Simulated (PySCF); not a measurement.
**C₃H₈BNS: core binding energies at several levels of theory**

How much do the core binding energies of C₃H₈BNS (`C=CSCBN`) depend on the level of theory, and what does each level cost?

The runs use PySCF 2.14.0, with density-fitted response routines of our own; the level of theory stands in each step. All values are computed, except where a source is named. Atoms are numbered from 0 throughout.

**1. The molecule as given**

14 atoms, charge 0, multiplicity 1; geometry from: GFN2-xTB. The atoms were then displaced at random by about 0.01 Å, so the start is not that level's minimum.

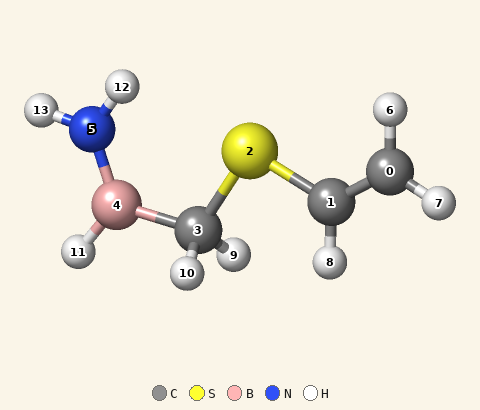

The starting geometry (carbon grey, sulfur yellow, boron pink, nitrogen blue, hydrogen white), atoms numbered.

**2. Geometry optimisation at PBE0-D3(BJ)/def2-SVP**

What the job is given:

```
{"job": {"xc": "PBE0", "basis": "def2-SVP", "d3": "d3bj", "grid": 1, "shake": 0.01, "kind": "geom"}, "charge": 0, "multiplicity": 1}
C      3.045780     1.059310     0.022770
C      1.995660     0.244780     0.085680
S      0.302430     0.753370     0.064050
C     -0.476320    -0.873200     0.204340
B     -2.102350    -0.815690     0.224680
N     -2.761990     0.398470     0.151020
H      2.891640     2.146860    -0.051370
H      4.054700     0.730140     0.025550
H      2.130110    -0.815110     0.177690
H     -0.168280    -1.473850    -0.629360
H     -0.138520    -1.346280     1.126530
H     -2.701560    -1.806690     0.333700
H     -2.303040     1.284670     0.064540
H     -3.775410     0.498140     0.172500
```

On the command line:

```sh
$ OMP_NUM_THREADS=1 python probes_run.py task.json out
```

This one command runs all jobs of the session in turn.

The log of the run:

```text
step   0  E = -596.29859308  max force = 0.033234
step   1  E = -596.30348809  max force = 0.005707
step   2  E = -596.30360562  max force = 0.003553
step   3  E = -596.30369740  max force = 0.002294
step   4  E = -596.30374365  max force = 0.000451
step   5  E = -596.30374903  max force = 0.000749
step   6  E = -596.30376161  max force = 0.000354
optimisation converged
```

Run time: 46 s. Hardware: 1 thread of Arm Neoverse V1, shared host; peak memory 0.52 GiB.

Step by step:

| step | energy from step 0 (eV) | largest force component (eV/Å) |
| --- | --- | --- |
| 0 | 0.0000 | 1.7090 |
| 1 | -0.1332 | 0.2935 |
| 2 | -0.1364 | 0.1827 |
| 3 | -0.1389 | 0.1180 |
| 4 | -0.1402 | 0.0232 |
| 5 | -0.1403 | 0.0385 |
| 6 | -0.1406 | 0.0182 |

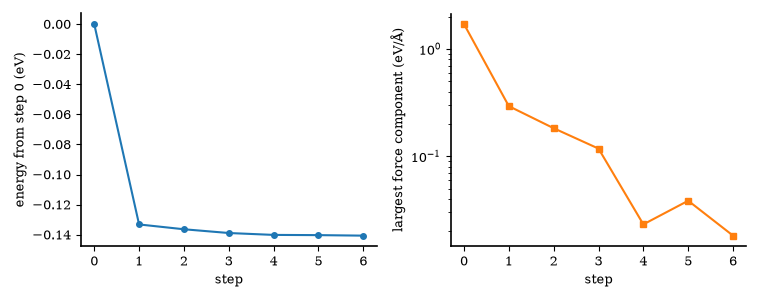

Energy and force, step by step.

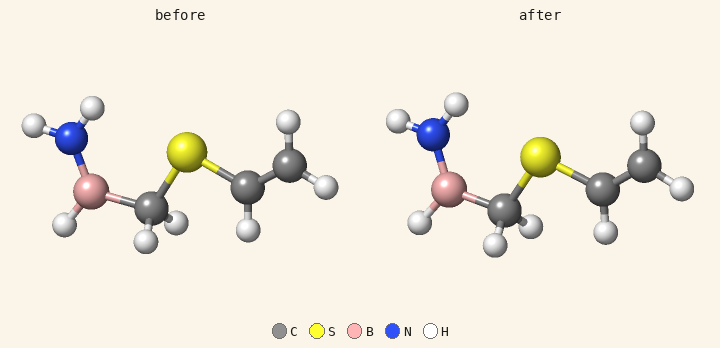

Before and after, at one scale.

Close pairs (by a distance rule), those that changed most:

```
  bond  before (Å)  after (Å)  change (Å)
B4–H11       1.163      1.212      +0.049
 C3–B4       1.627      1.582      -0.045
 C3–H9       1.073      1.105      +0.032
 C0–H7       1.061      1.092      +0.031
 C1–H8       1.072      1.096      +0.024
 C1–S2       1.768      1.750      -0.018
C3–H10       1.090      1.104      +0.013
N5–H12       1.002      1.014      +0.012
```

The final coordinates are the input of the step that follows.

| at the end point | value |
| --- | --- |
| point group (found at 0.08 Å tolerance) | C1 |
| rotational constants (GHz, main isotopes) | 10.336, 1.294, 1.164 |
| dipole moment (D) | 1.24 |

**3. Core-electron binding energies: SCAN, X2C**

What the job is given:

```
{"job": {"kind": "xps"}, "charge": 0, "multiplicity": 1}
C      3.033149     1.092126     0.105532
C      2.006456     0.239574     0.185618
S      0.322672     0.710905     0.263674
C     -0.517530    -0.888531     0.308614
B     -2.089288    -0.767557     0.178764
N     -2.731491     0.435816    -0.075198
H      2.890863     2.175930     0.076976
H      4.057221     0.714520     0.067556
H      2.179566    -0.842391     0.213890
H     -0.162693    -1.525115    -0.521408
H     -0.274661    -1.422065     1.243658
H     -2.760647    -1.770626     0.293013
H     -2.233170     1.309889    -0.201593
H     -3.734987     0.516078    -0.168580
```

Method: delta-SCF UKS SCAN, pcX-2 on the ionised atom, pcseg-1 elsewhere, spin-free X2C.

The log of the run:

```text
ground state, core basis on atom 0 (C), 159 functions
  cycle   1  E = -597.79871018  |g| = 5.40e-01
  cycle   2  E = -597.74361520  |g| = 7.11e-01
  cycle   3  E = -597.86986180  |g| = 1.29e-01
  cycle   4  E = -597.87425180  |g| = 4.55e-02
  cycle   5  E = -597.87474630  |g| = 2.24e-02
  cycle   6  E = -597.87486948  |g| = 4.53e-03
  cycle   7  E = -597.87487433  |g| = 2.34e-03
  cycle   8  E = -597.87487497  |g| = 7.59e-04
  cycle   9  E = -597.87487434  |g| = 1.10e-04
  E(ground) = -597.90051696 Eh
hole in C 1s of atom 0
  cycle   1  E = -586.63921321  |g| = 1.51e+00
  cycle   2  E = -585.44771007  |g| = 2.00e+00
  cycle   3  E = -587.00376551  |g| = 5.97e-01
  cycle   4  E = -587.07247015  |g| = 5.01e-01
  cycle   5  E = -587.22590728  |g| = 8.17e-02
  cycle   6  E = -587.22880395  |g| = 3.54e-02
  cycle   7  E = -587.22946027  |g| = 1.17e-02
  cycle   8  E = -587.22954000  |g| = 5.32e-03
  cycle   9  E = -587.22955588  |g| = 2.57e-03
  cycle  10  E = -587.22956275  |g| = 1.16e-03
  cycle  11  E = -587.22956434  |g| = 3.92e-04
  E(ion) = -587.25504921 Eh   <S^2> = 0.7807   hole on atom = 1.000   binding energy = 289.678 eV
ground state, core basis on atom 1 (C), 159 functions
  cycle   1  E = -597.87531270  |g| = 6.19e-02
  cycle   2  E = -597.87451326  |g| = 6.03e-02
  cycle   3  E = -597.87503199  |g| = 4.19e-02
  cycle   4  E = -597.87552724  |g| = 5.12e-03
  cycle   5  E = -597.87553412  |g| = 7.24e-04
  cycle   6  E = -597.87553710  |g| = 2.58e-04
  E(ground) = -597.90151754 Eh
hole in C 1s of atom 1
  cycle   1  E = -586.59904166  |g| = 1.51e+00
  cycle   2  E = -583.30230633  |g| = 2.53e+00
  cycle   3  E = -586.70166567  |g| = 8.88e-01
  cycle   4  E = -587.09133718  |g| = 4.33e-01
  cycle   5  E = -587.13826915  |g| = 2.74e-01
  cycle   6  E = -587.17760216  |g| = 1.12e-01
  cycle   7  E = -587.18597754  |g| = 2.95e-02
  cycle   8  E = -587.18666090  |g| = 1.41e-02
  cycle   9  E = -587.18695202  |g| = 9.77e-03
  cycle  10  E = -587.18715450  |g| = 7.71e-03
  cycle  11  E = -587.18736619  |g| = 4.76e-03
  cycle  12  E = -587.18739892  |g| = 1.51e-03
  cycle  13  E = -587.18740237  |g| = 8.93e-04
  cycle  14  E = -587.18740343  |g| = 3.65e-04
  E(ion) = -587.21338109 Eh   <S^2> = 0.8750   hole on atom = 1.000   binding energy = 290.839 eV
ground state, core basis on atom 2 (S), 170 functions
  cycle   1  E = -598.02333725  |g| = 4.05e-01
  cycle   2  E = -598.02300782  |g| = 5.25e-02
  cycle   3  E = -598.02119077  |g| = 9.56e-02
  cycle   4  E = -598.02363512  |g| = 1.23e-02
  cycle   5  E = -598.02366511  |g| = 7.40e-03
  cycle   6  E = -598.02368058  |g| = 6.22e-04
  cycle   7  E = -598.02368108  |g| = 2.35e-04
  E(ground) = -598.03493253 Eh
hole in S 1s of atom 2
  cycle   1  E = -505.78604251  |g| = 5.08e+00
  cycle   2  E = -504.51976390  |g| = 2.73e+00
  cycle   3  E = -498.88633754  |g| = 2.88e+00
  cycle   4  E = -506.95604540  |g| = 2.94e-01
  cycle   5  E = -506.94732310  |g| = 3.33e-01
  cycle   6  E = -507.00430977  |g| = 7.58e-02
  cycle   7  E = -507.00622993  |g| = 4.34e-02
  cycle   8  E = -507.00717371  |g| = 1.11e-02
  cycle   9  E = -507.00723273  |g| = 3.24e-03
  cycle  10  E = -507.00723713  |g| = 1.57e-03
  cycle  11  E = -507.00723836  |g| = 6.13e-04
  cycle  12  E = -507.00723877  |g| = 3.04e-04
  E(ion) = -507.01091034 Eh   <S^2> = 0.7516   hole on atom = 1.000   binding energy = 2476.890 eV
hole in S 2p of atom 2
  cycle   1  E = -591.34716197  |g| = 1.53e+00
  cycle   2  E = -590.80768370  |g| = 1.58e+00
  cycle   3  E = -591.61663661  |g| = 5.38e-01
  cycle   4  E = -591.74859326  |g| = 2.82e-01
  cycle   5  E = -591.78496065  |g| = 1.31e-01
  cycle   6  E = -591.79403953  |g| = 2.86e-02
  cycle   7  E = -591.79444389  |g| = 1.12e-02
  cycle   8  E = -591.79450422  |g| = 4.47e-03
  cycle   9  E = -591.79451330  |g| = 2.09e-03
  cycle  10  E = -591.79451646  |g| = 1.03e-03
  cycle  11  E = -591.79451756  |g| = 7.27e-04
  cycle  12  E = -591.79451883  |g| = 5.71e-04
  cycle  13  E = -591.79451981  |g| = 4.67e-04
  E(ion) = -591.81398196 Eh   <S^2> = 0.7540   hole on atom = 1.001   binding energy = 169.281 eV
  2p3/2 = 169.051 eV   2p1/2 = 170.304 eV
ground state, core basis on atom 3 (C), 159 functions
  cycle   1  E = -597.87294784  |g| = 6.42e-02
  cycle   2  E = -597.87255935  |g| = 4.88e-02
  cycle   3  E = -597.87299930  |g| = 2.75e-02
  cycle   4  E = -597.87321095  |g| = 4.97e-03
  cycle   5  E = -597.87321666  |g| = 1.13e-03
  cycle   6  E = -597.87321720  |g| = 2.69e-04
  E(ground) = -597.89897800 Eh
hole in C 1s of atom 3
  cycle   1  E = -586.61207891  |g| = 1.51e+00
  cycle   2  E = -585.05640420  |g| = 2.19e+00
  cycle   3  E = -586.94635423  |g| = 6.46e-01
  cycle   4  E = -587.10285064  |g| = 3.76e-01
  cycle   5  E = -587.18095108  |g| = 1.40e-01
  cycle   6  E = -587.18775572  |g| = 8.29e-02
  cycle   7  E = -587.19147322  |g| = 1.18e-02
  cycle   8  E = -587.19154825  |g| = 6.57e-03
  cycle   9  E = -587.19157587  |g| = 3.12e-03
  cycle  10  E = -587.19158376  |g| = 2.10e-03
  cycle  11  E = -587.19158724  |g| = 5.62e-04
  cycle  12  E = -587.19158670  |g| = 2.52e-04
  E(ion) = -587.21786572 Eh   <S^2> = 0.7736   hole on atom = 1.000   binding energy = 290.648 eV
ground state, core basis on atom 4 (B), 159 functions
  cycle   1  E = -597.86681723  |g| = 5.01e-02
  cycle   2  E = -597.86663834  |g| = 3.58e-02
  cycle   3  E = -597.86683638  |g| = 2.37e-02
  cycle   4  E = -597.86697839  |g| = 5.33e-03
  cycle   5  E = -597.86698646  |g| = 5.01e-04
  cycle   6  E = -597.86698705  |g| = 2.90e-04
  E(ground) = -597.89407587 Eh
hole in B 1s of atom 4
  cycle   1  E = -590.26423417  |g| = 1.17e+00
  cycle   2  E = -588.34418421  |g| = 1.93e+00
  cycle   3  E = -590.42543262  |g| = 6.16e-01
  cycle   4  E = -590.62142283  |g| = 3.15e-01
  cycle   5  E = -590.63942635  |g| = 2.40e-01
  cycle   6  E = -590.67376748  |g| = 7.31e-02
  cycle   7  E = -590.66561858  |g| = 1.29e-01
  cycle   8  E = -590.67881050  |g| = 3.14e-02
  cycle   9  E = -590.67899780  |g| = 3.00e-02
  cycle  10  E = -590.67980224  |g| = 8.87e-03
  cycle  11  E = -590.67992338  |g| = 5.83e-03
  cycle  12  E = -590.67997901  |g| = 4.28e-03
  cycle  13  E = -590.68001723  |g| = 2.22e-03
  cycle  14  E = -590.68002734  |g| = 1.46e-03
  cycle  15  E = -590.68003130  |g| = 1.08e-03
  cycle  16  E = -590.68003316  |g| = 7.14e-04
  cycle  17  E = -590.68003305  |g| = 6.63e-04
  cycle  18  E = -590.68003453  |g| = 6.76e-05
  E(ion) = -590.70743418 Eh   <S^2> = 1.0215   hole on atom = 1.000   binding energy = 195.558 eV
ground state, core basis on atom 5 (N), 159 functions
  cycle   1  E = -597.88607512  |g| = 7.18e-02
  cycle   2  E = -597.88607929  |g| = 6.92e-03
  cycle   3  E = -597.88606131  |g| = 1.02e-02
  cycle   4  E = -597.88609010  |g| = 2.84e-03
  cycle   5  E = -597.88609207  |g| = 3.51e-04
  E(ground) = -597.90968276 Eh
hole in N 1s of atom 5
  cycle   1  E = -582.29158961  |g| = 1.86e+00
  cycle   2  E = -579.59263898  |g| = 2.58e+00
  cycle   3  E = -582.69440847  |g| = 6.81e-01
  cycle   4  E = -582.91544746  |g| = 3.55e-01
  cycle   5  E = -582.97712675  |g| = 1.56e-01
  cycle   6  E = -582.98865953  |g| = 5.32e-02
  cycle   7  E = -582.98990598  |g| = 2.26e-02
  cycle   8  E = -582.99016817  |g| = 9.32e-03
  cycle   9  E = -582.99021898  |g| = 1.56e-03
  cycle  10  E = -582.99022059  |g| = 1.17e-03
  cycle  11  E = -582.99022073  |g| = 3.15e-04
  E(ion) = -583.01276985 Eh   <S^2> = 0.7642   hole on atom = 1.000   binding energy = 405.366 eV
```

Run time: 58 s. Hardware: 1 thread of Arm Neoverse V1, shared host; peak memory 0.6 GiB.

The holes in one table. −ε is the ground-state orbital energy:

```csv
hole,stands for,environment,ΔSCF (eV; 2p as the shell's mean),−ε (eV),⟨S²⟩
C1s on C0,C0,terminal =CH2 carbon,289.68,273.4,0.781
C1s on C1,C1,alkene CH,290.84 (doubtful),274.5,0.875
S1s on S2,S2,sulfide sulfur,2476.89,2414.9,0.752
S2p on S2,S2,sulfide sulfur,169.47,158.0,0.754
C1s on C3,C3,sp3 CH2 bonded to B and S,290.65,274.1,0.774
B1s on B4,B4,"boron bonded to C, N, H",195.56 (doubtful),180.0,1.021
N1s on N5,N5,"nitrogen bonded to B, 2 H",405.37,386.2,0.764
```

Doubtful: the ion did not converge, its hole moved, or its ⟨S²⟩ is well above 0.75.

With the spin-orbit splitting: S2 2p3/2 169.05, 2p1/2 170.30 eV. The table gives each 2p level as the mean over the whole 2p shell (two parts 2p3/2, one part 2p1/2), which differs a little from the single hole in the log.

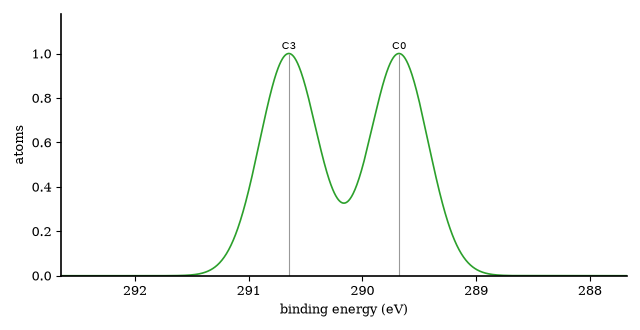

The C1s photoelectron lines, weighted by the number of atoms. Only 2 of the 3 C atoms are covered by sound results. Lines are broadened to a width of 0.60 eV (Gaussian).

**4. X-ray photoelectron lines: B3LYP, X2C**

Same as in step 3 but for these lines:

```diff
@@ -1,2 +1,2 @@
-{"job": {"kind": "xps"}, "charge": 0, "multiplicity": 1}
+{"job": {"kind": "xps", "xc": "B3LYP"}, "charge": 0, "multiplicity": 1}
 C      3.033149     1.092126     0.105532
```

Method: delta-SCF UKS B3LYP, pcX-2 on the ionised atom, pcseg-1 elsewhere, spin-free X2C.

The log of the run:

```text
ground state, core basis on atom 0 (C), 159 functions
  cycle   1  E = -597.94187700  |g| = 4.54e-01
  cycle   2  E = -597.91552189  |g| = 5.70e-01
  cycle   3  E = -597.99285062  |g| = 9.74e-02
  cycle   4  E = -597.99524313  |g| = 3.25e-02
  cycle   5  E = -597.99549072  |g| = 1.27e-02
  cycle   6  E = -597.99552889  |g| = 2.80e-03
  cycle   7  E = -597.99553157  |g| = 9.20e-04
  cycle   8  E = -597.99553113  |g| = 1.59e-04
  E(ground) = -597.99524206 Eh
hole in C 1s of atom 0
  cycle   1  E = -586.76195194  |g| = 1.51e+00
  cycle   2  E = -585.82086375  |g| = 1.93e+00
  cycle   3  E = -587.20858536  |g| = 4.72e-01
  cycle   4  E = -587.25507682  |g| = 3.84e-01
  cycle   5  E = -587.34260136  |g| = 6.10e-02
  cycle   6  E = -587.34410548  |g| = 2.21e-02
  cycle   7  E = -587.34439603  |g| = 3.58e-03
  cycle   8  E = -587.34440778  |g| = 2.14e-03
  cycle   9  E = -587.34441129  |g| = 1.14e-03
  cycle  10  E = -587.34441368  |g| = 3.91e-04
  E(ion) = -587.34408382 Eh   <S^2> = 0.7682   hole on atom = 1.000   binding energy = 289.833 eV
ground state, core basis on atom 1 (C), 159 functions
  cycle   1  E = -597.99585038  |g| = 4.40e-02
  cycle   2  E = -597.99567093  |g| = 3.24e-02
  cycle   3  E = -597.99578782  |g| = 2.44e-02
  cycle   4  E = -597.99593651  |g| = 3.21e-03
  cycle   5  E = -597.99593935  |g| = 4.12e-04
  E(ground) = -597.99569812 Eh
hole in C 1s of atom 1
  cycle   1  E = -586.72586032  |g| = 1.52e+00
  cycle   2  E = -583.76541493  |g| = 2.44e+00
  cycle   3  E = -586.88366149  |g| = 8.56e-01
  cycle   4  E = -587.25057277  |g| = 3.37e-01
  cycle   5  E = -587.28935471  |g| = 1.61e-01
  cycle   6  E = -587.30122347  |g| = 6.17e-02
  cycle   7  E = -587.30346476  |g| = 1.76e-02
  cycle   8  E = -587.30364227  |g| = 5.78e-03
  cycle   9  E = -587.30368919  |g| = 3.23e-03
  cycle  10  E = -587.30371952  |g| = 2.17e-03
  cycle  11  E = -587.30374897  |g| = 9.63e-04
  cycle  12  E = -587.30375454  |g| = 3.17e-04
  E(ion) = -587.30348778 Eh   <S^2> = 0.7877   hole on atom = 1.000   binding energy = 290.950 eV
ground state, core basis on atom 2 (S), 170 functions
  cycle   1  E = -598.13131758  |g| = 2.24e-01
  cycle   2  E = -598.13141742  |g| = 4.34e-02
  cycle   3  E = -598.13141810  |g| = 3.05e-02
  cycle   4  E = -598.13158082  |g| = 8.88e-03
  cycle   5  E = -598.13160308  |g| = 2.12e-03
  cycle   6  E = -598.13160371  |g| = 4.85e-04
  E(ground) = -598.13142057 Eh
hole in S 1s of atom 2
  cycle   1  E = -505.97551409  |g| = 5.14e+00
  cycle   2  E = -506.06137976  |g| = 2.31e+00
  cycle   3  E = -506.45960029  |g| = 1.15e+00
  cycle   4  E = -507.09340862  |g| = 3.92e-01
  cycle   5  E = -507.15996518  |g| = 2.21e-01
  cycle   6  E = -507.18317648  |g| = 5.23e-02
  cycle   7  E = -507.18441657  |g| = 1.88e-02
  cycle   8  E = -507.18459951  |g| = 3.25e-03
  cycle   9  E = -507.18460346  |g| = 1.07e-03
  cycle  10  E = -507.18460429  |g| = 2.91e-04
  E(ion) = -507.18443981 Eh   <S^2> = 0.7515   hole on atom = 1.000   binding energy = 2474.793 eV
hole in S 2p of atom 2
  cycle   1  E = -591.48288233  |g| = 1.53e+00
  cycle   2  E = -591.28074564  |g| = 1.37e+00
  cycle   3  E = -591.84551715  |g| = 3.56e-01
  cycle   4  E = -591.90098667  |g| = 1.85e-01
  cycle   5  E = -591.91680494  |g| = 6.99e-02
  cycle   6  E = -591.91921309  |g| = 1.33e-02
  cycle   7  E = -591.91930833  |g| = 2.07e-03
  cycle   8  E = -591.91930975  |g| = 1.24e-03
  cycle   9  E = -591.91930991  |g| = 2.93e-04
  E(ion) = -591.91912396 Eh   <S^2> = 0.7520   hole on atom = 1.001   binding energy = 169.045 eV
  2p3/2 = 168.757 eV   2p1/2 = 169.989 eV
ground state, core basis on atom 3 (C), 159 functions
  cycle   1  E = -597.99341088  |g| = 4.19e-02
  cycle   2  E = -597.99337575  |g| = 1.77e-02
  cycle   3  E = -597.99337057  |g| = 1.82e-02
  cycle   4  E = -597.99345515  |g| = 1.92e-03
  cycle   5  E = -597.99345738  |g| = 4.81e-04
  E(ground) = -597.99332072 Eh
hole in C 1s of atom 3
  cycle   1  E = -586.74032741  |g| = 1.52e+00
  cycle   2  E = -585.91724851  |g| = 1.92e+00
  cycle   3  E = -587.25069801  |g| = 3.57e-01
  cycle   4  E = -587.29398511  |g| = 1.88e-01
  cycle   5  E = -587.31070700  |g| = 5.79e-02
  cycle   6  E = -587.31216324  |g| = 1.52e-02
  cycle   7  E = -587.31228408  |g| = 4.94e-03
  cycle   8  E = -587.31229679  |g| = 2.11e-03
  cycle   9  E = -587.31229934  |g| = 1.01e-03
  cycle  10  E = -587.31230036  |g| = 3.89e-04
  E(ion) = -587.31223612 Eh   <S^2> = 0.7617   hole on atom = 1.000   binding energy = 290.647 eV
ground state, core basis on atom 4 (B), 159 functions
  cycle   1  E = -597.99004714  |g| = 3.35e-02
  cycle   2  E = -597.99005093  |g| = 1.31e-02
  cycle   3  E = -597.99006711  |g| = 1.05e-02
  cycle   4  E = -597.99009248  |g| = 1.69e-03
  cycle   5  E = -597.99009534  |g| = 2.13e-04
  E(ground) = -597.98986482 Eh
hole in B 1s of atom 4
  cycle   1  E = -590.37367770  |g| = 1.17e+00
  cycle   2  E = -588.60243866  |g| = 1.86e+00
  cycle   3  E = -590.57176591  |g| = 5.82e-01
  cycle   4  E = -590.75207834  |g| = 2.63e-01
  cycle   5  E = -590.78071189  |g| = 1.30e-01
  cycle   6  E = -590.78807004  |g| = 4.79e-02
  cycle   7  E = -590.78913856  |g| = 1.59e-02
  cycle   8  E = -590.78930876  |g| = 7.41e-03
  cycle   9  E = -590.78937580  |g| = 3.42e-03
  cycle  10  E = -590.78941168  |g| = 2.74e-03
  cycle  11  E = -590.78942349  |g| = 9.85e-04
  cycle  12  E = -590.78942698  |g| = 2.69e-04
  E(ion) = -590.78915098 Eh   <S^2> = 0.8165   hole on atom = 1.000   binding energy = 195.941 eV
ground state, core basis on atom 5 (N), 159 functions
  cycle   1  E = -598.00537439  |g| = 5.36e-02
  cycle   2  E = -598.00531578  |g| = 2.44e-02
  cycle   3  E = -598.00532080  |g| = 2.40e-02
  cycle   4  E = -598.00543748  |g| = 2.03e-03
  cycle   5  E = -598.00543918  |g| = 2.70e-04
  E(ground) = -598.00501797 Eh
hole in N 1s of atom 5
  cycle   1  E = -582.42033975  |g| = 1.87e+00
  cycle   2  E = -580.26727746  |g| = 2.41e+00
  cycle   3  E = -582.87536397  |g| = 6.21e-01
  cycle   4  E = -583.07234108  |g| = 2.64e-01
  cycle   5  E = -583.10523837  |g| = 1.09e-01
  cycle   6  E = -583.11090816  |g| = 3.48e-02
  cycle   7  E = -583.11146450  |g| = 1.24e-02
  cycle   8  E = -583.11153294  |g| = 5.07e-03
  cycle   9  E = -583.11154744  |g| = 9.92e-04
  cycle  10  E = -583.11154816  |g| = 6.05e-04
  cycle  11  E = -583.11154827  |g| = 1.30e-04
  E(ion) = -583.11118330 Eh   <S^2> = 0.7582   hole on atom = 1.000   binding energy = 405.282 eV
```

Wall time 72 s (1 thread of Arm Neoverse V1, shared host); peak memory 0.81 GiB.

Binding energies by hole, beside the orbital energy of the ground state; the difference holds orbital relaxation and, for a density functional, its self-interaction error:

```csv
hole,stands for,environment,ΔSCF (eV; 2p as the shell's mean),−ε (eV),⟨S²⟩
C1s on C0,C0,terminal =CH2 carbon,289.83,276.8,0.768
C1s on C1,C1,alkene CH,290.95,277.8,0.788
S1s on S2,S2,sulfide sulfur,2474.79,2425.1,0.752
S2p on S2,S2,sulfide sulfur,169.17,160.3,0.752
C1s on C3,C3,sp3 CH2 bonded to B and S,290.65,277.3,0.762
B1s on B4,B4,"boron bonded to C, N, H",195.94,183.5,0.817
N1s on N5,N5,"nitrogen bonded to B, 2 H",405.28,390.0,0.758
```

With the spin-orbit splitting: S2 2p3/2 168.76, 2p1/2 169.99 eV. The table gives each 2p level as the mean over the whole 2p shell (two parts 2p3/2, one part 2p1/2), which differs a little from the single hole in the log.

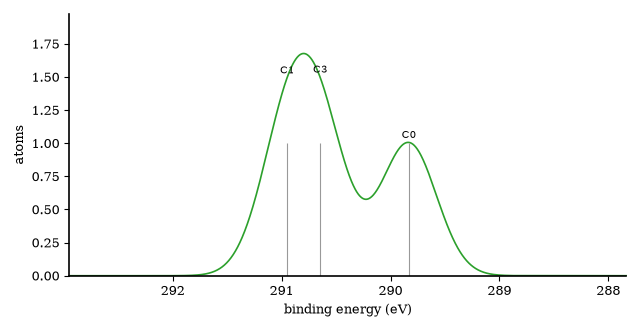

The C1s photoelectron lines, weighted by the number of atoms. Lines are broadened to a width of 0.60 eV (Gaussian).

[end of part 1 of 4]
